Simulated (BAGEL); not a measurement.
# C2H2FGe (SMILES C#[C][GeH][F]) at UHF/cc-pVDZ (density fitting with qzvpp-jkfit)

What is the energy change on altering one bond length of C2H2FGe at UHF/cc-pVDZ (density fitting with qzvpp-jkfit)? 

The results are computed with BAGEL 1.2.2.

### Step 1. The system as given

The species is C2H2FGe (6 atoms), meant as a doublet with charge 0. SMILES: `C#[C][GeH][F]`. The coordinates come from a PBE0-D4/def2-TZVP relaxation.

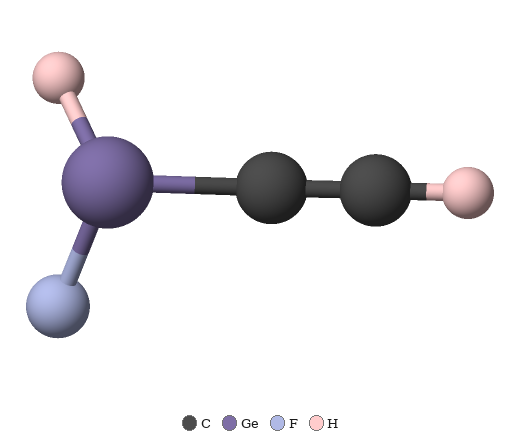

Viewed from a chosen angle; carbon dark grey, germanium purple, fluorine light blue, hydrogen pink.

### Step 2. A single-point energy at UHF/cc-pVDZ (density fitting with qzvpp-jkfit)

File input.json:

```json
{ "bagel": [

{
  "title": "molecule",
  "basis": "cc-pvdz.json",
  "df_basis": "qzvpp-jkfit",
  "angstrom": true,
  "geometry": [
    { "atom": "C", "xyz": [   -0.259200,    0.074500,   -1.769000 ] },
    { "atom": "C", "xyz": [    0.006200,    0.034600,   -0.591400 ] },
    { "atom": "Ge", "xyz": [    0.661100,   -0.021100,    1.180400 ] },
    { "atom": "F", "xyz": [   -0.021800,   -1.442400,    1.919600 ] },
    { "atom": "H", "xyz": [   -0.516900,    0.107000,   -2.803300 ] },
    { "atom": "H", "xyz": [    0.172500,    1.183400,    2.017600 ] }
  ]
},
{
  "title": "uhf",
  "nopen": 1
},
{
  "title": "print",
  "file": "orbitals.molden",
  "orbitals": true
}

]}
```

The basis set cc-pVDZ is read from a file made from the Basis Set Exchange's data (not shown).

On the command line:

```bash
$ BAGEL_NUM_THREADS=1 BAGEL input.json > input.out
```

The program printed:

```text
* using 1 threads per process

  ===============================================================
  ===============================================================

  *** Geometry ***

  { "atom" : "C", "xyz" : [     -0.489817,      0.140785,     -3.342926 ] },
  { "atom" : "C", "xyz" : [      0.011716,      0.065385,     -1.117584 ] },
  { "atom" : "Ge", "xyz" : [      1.249298,     -0.039873,      2.230633 ] },
  { "atom" : "F", "xyz" : [     -0.041196,     -2.725741,      3.627518 ] },
  { "atom" : "H", "xyz" : [     -0.976799,      0.202201,     -5.297469 ] },
  { "atom" : "H", "xyz" : [      0.325978,      2.236302,      3.812711 ] },

  Number of auxiliary basis functions:      529

  Since a DF basis is specified, we compute 2- and 3-index integrals:
    o Being stored without compression. Storage requirement is 0.026 GB

  Number of basis functions:       79
  Number of electrons      :       55

    * METHOD: MOLECULE                             0.25

  *** Open-shell HF ***

  === Nuclear Repulsion ===
   231.0575954020

      * DIIS with orbital gradients will be used.

  === UHF iteration (cc-pvdz.json) ===
      0      -2251.39043297          0.03314923           0.14
      1      -2251.53842624          0.02142774           0.15
      2      -2251.58633349          0.01290951           0.14
      3      -2251.61823661          0.00173266           0.14
      4      -2251.61903024          0.00079909           0.14
      5      -2251.61926969          0.00024627           0.14
      6      -2251.61932374          0.00010721           0.14
      7      -2251.61935851          0.00005491           0.13
      8      -2251.61939686          0.00003356           0.13
      9      -2251.61942483          0.00002725           0.14
[... 23 lines of this table left out ...]
     33      -2251.61964580          0.00000002           0.14
     34      -2251.61964580          0.00000002           0.14
     35      -2251.61964580          0.00000001           0.14
     36      -2251.61964580          0.00000001           0.14
    * SCF iteration converged.

    * S^2 (UHF) is 0.8025

    * Permanent dipole moment:
           (   -0.409739,    -0.761106,     0.644158) a.u.

    * METHOD: UHF                                  5.38

    * METHOD: PRINT                                0.01

  ===============================================================
```

Wall time 6 s (1 thread of Arm Neoverse V2, shared host); peak memory 0.12 GiB.

### Step 3. The distorted shape, same level

File input.json:

```json
{ "bagel": [

{
  "title": "molecule",
  "basis": "cc-pvdz.json",
  "df_basis": "qzvpp-jkfit",
  "angstrom": "true",
  "geometry": [
    { "atom": "C", "xyz": [      -0.112633,      -0.286817,      -2.020137 ] },
    { "atom": "C", "xyz": [       0.152767,      -0.326717,      -0.842537 ] },
    { "atom": "Ge", "xyz": [       0.807667,      -0.382417,       0.929263 ] },
    { "atom": "F", "xyz": [       0.124767,      -1.803717,       1.668463 ] },
    { "atom": "H", "xyz": [      -0.370333,      -0.254317,      -3.054437 ] },
    { "atom": "H", "xyz": [       0.172500,       1.183400,       2.017600 ] }
  ]
},

{
  "title": "uhf",
  "nopen": 1
},

{
  "title": "print",
  "file": "orbitals.molden",
  "orbitals": "true"
}

]}
```

The basis set cc-pVDZ is read from a file made from the Basis Set Exchange's data (not shown).

On the command line:

```bash
$ BAGEL_NUM_THREADS=1 BAGEL input.json > input.out
```

The program printed:

```text
* using 1 threads per process

  ===============================================================
  ===============================================================

  *** Geometry ***

  { "atom" : "C", "xyz" : [     -0.212846,     -0.542006,     -3.817506 ] },
  { "atom" : "C", "xyz" : [      0.288688,     -0.617406,     -1.592164 ] },
  { "atom" : "Ge", "xyz" : [      1.526269,     -0.722663,      1.756053 ] },
  { "atom" : "F", "xyz" : [      0.235775,     -3.408531,      3.152938 ] },
  { "atom" : "H", "xyz" : [     -0.699828,     -0.480589,     -5.772049 ] },
  { "atom" : "H", "xyz" : [      0.325978,      2.236302,      3.812711 ] },

  Number of auxiliary basis functions:      529

  Since a DF basis is specified, we compute 2- and 3-index integrals:
    o Being stored without compression. Storage requirement is 0.026 GB

  Number of basis functions:       79
  Number of electrons      :       55

    * METHOD: MOLECULE                             0.24

  *** Open-shell HF ***

  === Nuclear Repulsion ===
   228.1069751970

      * DIIS with orbital gradients will be used.

  === UHF iteration (cc-pvdz.json) ===
      0      -2251.35658414          0.03270486           0.14
      1      -2251.49703295          0.02155950           0.14
      2      -2251.54538421          0.01331347           0.14
      3      -2251.57979673          0.00164017           0.13
      4      -2251.58087286          0.00075543           0.13
      5      -2251.58129993          0.00021959           0.13
      6      -2251.58143050          0.00010590           0.14
      7      -2251.58152357          0.00009471           0.14
      8      -2251.58158860          0.00009030           0.14
      9      -2251.58169155          0.00006915           0.14
[... 31 lines of this table left out ...]
     41      -2251.58184945          0.00000002           0.14
     42      -2251.58184945          0.00000002           0.14
     43      -2251.58184945          0.00000001           0.14
     44      -2251.58184945          0.00000001           0.14
    * SCF iteration converged.

    * S^2 (UHF) is 0.8455

    * Permanent dipole moment:
           (   -0.392066,    -0.530558,     0.886932) a.u.

    * METHOD: UHF                                  6.34

    * METHOD: PRINT                                0.01

  ===============================================================
```

It took 6.9 s on 1 thread of Arm Neoverse V2, shared host; peak memory 0.13 GiB.

### Step 4. Summary of results

At UHF/cc-pVDZ (density fitting with qzvpp-jkfit):

| quantity | value |
| --- | --- |
| first shape: total energy | -2251.61965 Eh |
| first shape: dipole moment | 2.74 D |
| first shape: ⟨S²⟩ | 0.802 |
| distorted shape: total energy | -2251.58185 Eh |
| distorted shape: dipole moment | 2.81 D |
| distorted shape: ⟨S²⟩ | 0.846 |
| energy change with the Ge3–H6 bond stretched from 1.546 to 2.010 Å | 1.028 eV |

**Reading.** With the Ge3–H6 bond stretched from 1.546 to 2.010 Å the energy rises by 1.03 eV (24 kcal/mol). The first shape isn't relaxed at this level, so the change isn't measured from a minimum.
